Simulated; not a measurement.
## A series of single points on YbTl

System: YbTl (2 atoms in the cell).
Method: DFT PBEsol, scalar-relativistic, plane waves, PAW, no spin polarisation.

The 7 runs differ only in the geometry, by a strain of the cell at fixed fractional positions. Against run 4, the strain is εxx = η. The structure was built on a prototype by a generator; it need not be a known phase.

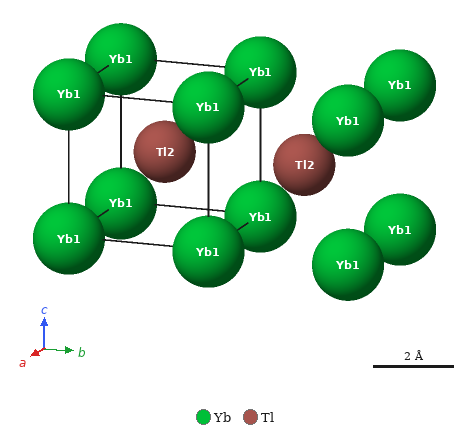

Figure 1. The structure of run 4 (spheres-only view of the cell of the calculation, set on other vectors, repeated 1 × 2 × 1, seen slightly off an axis; atoms are numbered from 1 in the order of the input).

**Input of run 4**
```yaml
crystal:
  lattice:
    - [3.7616302949, 0.0, 0.0]
    - [0.0, 3.7616302949, 0.0]
    - [0.0, 0.0, 3.7616302949]
  atoms:
    - { symbol: Yb, position: [-0.0139832987, 0.0, 0.0] }
    - { symbol: Tl, position: [0.5118397243, 0.5, 0.5] }
basis:
  ecutwfc: 420
kpoints:
  mp_grid: { grid: [12, 12, 12] }
hamiltonian:
  xc: pbesol
scf:
  occupations: { method: gaussian, width: 0.15 }
output:
  forces: true
  stress: true
  eigenvalues: true
```

Command:
```bash
dft run input.yaml --threads 2 --pin off --max-ram 5120MiB --backend cpu --events-out ev --progress --plain --runs-dir out
```

Lattice vectors (Å) and fractional positions of run 4:
```
   3.761630    0.000000    0.000000
   0.000000    3.761630    0.000000
   0.000000    0.000000    3.761630
Yb -0.013983  0.000000  0.000000
Tl  0.511840  0.500000  0.500000
```

Run 2 differs from it as follows:
```diff
-    - [3.7616302949, 0.0, 0.0]
+    - [3.5859621601, 0.0, 0.0]
```

**Results, with one run withheld**

```csv
run,strain parameter η (%),"free energy per atom, from the lowest run given (meV)",pressure (GPa)
1,−7.0000,28.98,4.18
2,−4.6700,?,?
3,−2.3300,2.90,1.30
4,0.0000,0.00,0.14
5,2.3300,2.12,−0.86
6,4.6700,8.69,−1.73
7,7.0000,19.25,−2.48
```

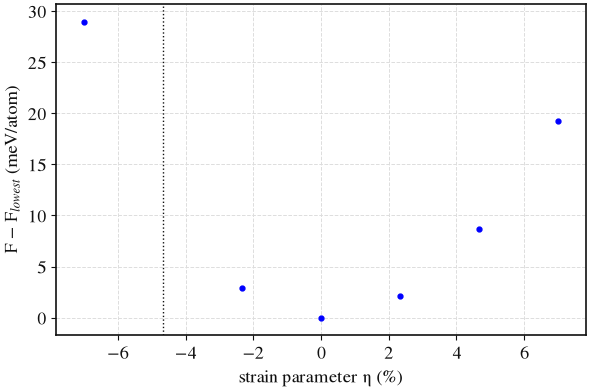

Figure 2. Free energy per atom of the runs given; the dotted line marks run 2.

Fit the runs given and predict run 2.

A cubic polynomial in the coordinate, fitted to the 6 runs given, misses them by at most 0.14 meV per atom. With x = η − 0.7783, it reads F = 0.045866 + 0.60688 x + 0.46779 x² − 0.011337 x³ (meV per atom). At run 2 it gives 12.46 meV per atom, and the run itself gives 12.11. The fit has its minimum at η = 0.1442 %.

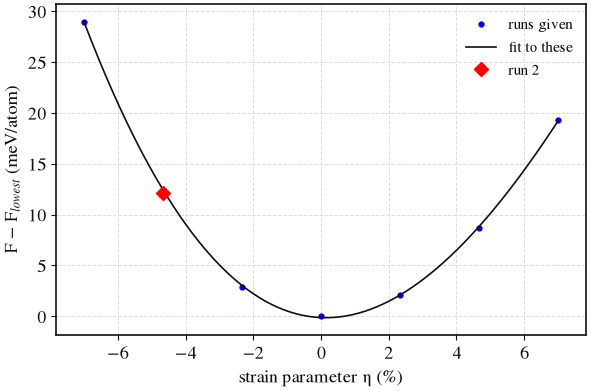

Figure 3. The fit and the withheld run.

**Output, shortened to warnings, some set-up lines, iterations and results (run 2)**
```
Basis set: ecut = 420 eV, 987 PW (Γ), exchange–correlation on 48×54×54 points (8 copies of the dense FFT grid, shifted against one another)
Symmetry: 8 space group operations
k-points: 196 of 1728 (time reversal used)
Initial density: superposition of atomic densities (neutral atoms: chi_scale 0, normalization atom), corrected by the library's trained network
[...]
SCF iter   1: F=—  HF=-24973.122902 eV  |F-HF|=—  |Δ(HF+E_count)|=         —  Δρ=1.76e-2  dr2=1.39e-1  ethr=1.77e-3  ⟨swp⟩=5.7  Hψ=20716  notcnv=0
SCF iter   2: F=—  HF=-24973.108206 eV  |F-HF|=—  |Δ(HF+E_count)|=   1.47e-2  Δρ=5.32e-3  dr2=1.55e-2  ethr=3.77e-4  ⟨swp⟩=2.0  Hψ=8661  notcnv=0
SCF iter   3: F=—  HF=-24973.105580 eV  |F-HF|=—  |Δ(HF+E_count)|=   2.63e-3  Δρ=2.13e-3  dr2=3.77e-3  ethr=4.19e-5  ⟨swp⟩=1.5  Hψ=5567  notcnv=0
SCF iter   4: F=—  HF=-24973.104680 eV  |F-HF|=—  |Δ(HF+E_count)|=   9.00e-4  Δρ=4.46e-4  dr2=2.11e-4  ethr=1.02e-5  ⟨swp⟩=2.0  Hψ=6301  notcnv=0
SCF iter   5: F=—  HF=-24973.104823 eV  |F-HF|=—  |Δ(HF+E_count)|=   1.43e-4  Δρ=2.97e-4  dr2=3.60e-5  ethr=5.71e-7  ⟨swp⟩=2.4  Hψ=7816  notcnv=0
SCF iter   6: F=—  HF=-24973.104819 eV  |F-HF|=—  |Δ(HF+E_count)|=   3.81e-6  Δρ=2.44e-4  dr2=2.46e-5  ethr=9.73e-8  ⟨swp⟩=2.2  Hψ=8131  notcnv=0
SCF iter   7: F=—  HF=-24973.104815 eV  |F-HF|=—  |Δ(HF+E_count)|=   3.96e-6  Δρ=3.08e-5  dr2=3.66e-7  ethr=6.66e-8  ⟨swp⟩=2.0  Hψ=6480  notcnv=0
SCF iter   8: F=-24973.104815 eV  HF=-24973.104815 eV  |F-HF|=5.17e-9  |Δ(HF+E_count)|=   1.01e-8  Δρ=4.65e-6  dr2=8.27e-9  ethr=2.70e-10  ⟨swp⟩=8.4  Hψ=26078  notcnv=0
SCF 1 converged in 8 iterations: F = -24973.104815 eV  dr2 = 8.27e-9
SCF converged after 8 iterations
Free energy (F): -24973.104815 eV
Harris-Foulkes:  -24973.104815 eV  (|F-HF|=5.17e-9)
Internal energy: -24973.085738 eV  (E = F + TS)
E sigma→0 (E₀):  -24973.095277 eV
Entropy (-TS):   -0.019077 eV (-9.539 meV/atom)
Fermi energy:    13.848362 eV
--- Per-component energies (eV) ---
  E_band       = 125.908147
  E_kinetic    = 694.509357
  E_local      = -6688.008610  (includes V_loc(G=0)·N_el)
  E_nonlocal   = 869.912563
  E_hartree    = 2878.396290
  E_xc         = -393.067587
  E_vxc        = -348.209102  (∫ρ·V_xc dr)
  E_paw        = -17254.105957  (= ΣΔE_a)
  E_vpaw       = -159.094796  (= ΣTr[D̂ρ^β])
  E_aug_tail   = 0.000036  (compensation charges beyond the density's cutoff)
  E_ewald      = -5081.889289
  E_core_change = 1.167459  (= ΣΔE_core)
  E_smearing   = -0.019077  (= −TS)
  E_closure    = 0.000000  (closes the sum)
  Σ components = -24973.104815   (vs F -24973.104815, Δ=0.00e0)
--- Forces (eV/Å), atoms counted from 1 ---
  atom   1  Yb     0.27114679     0.00000000     0.00000000
  atom   2  Tl    -0.27114692    -0.00000000     0.00000000
  max |Σ_I F_I| component: 1.36e-7 eV/Å
--- Stress (GPa, compression-positive) ---
        3.305215       0.000000       0.000000
        0.000000       2.314854       0.000000
        0.000000       0.000000       2.314854
  P = ⅓ Tr σ = 2.6450 GPa (26.450 kbar)
```

Notes: Spin–orbit coupling is left out, which matters for Tl.

Timing: 7 timed runs behind this (PBEsol single point; inputs of 2 atoms) took 4.8 to 6.7 s of wall time each (median 6.1 s), on 2 threads of AMD EPYC 9R45 (Zen 5). The hosts were shared, so the times are rough. The program was a development build.
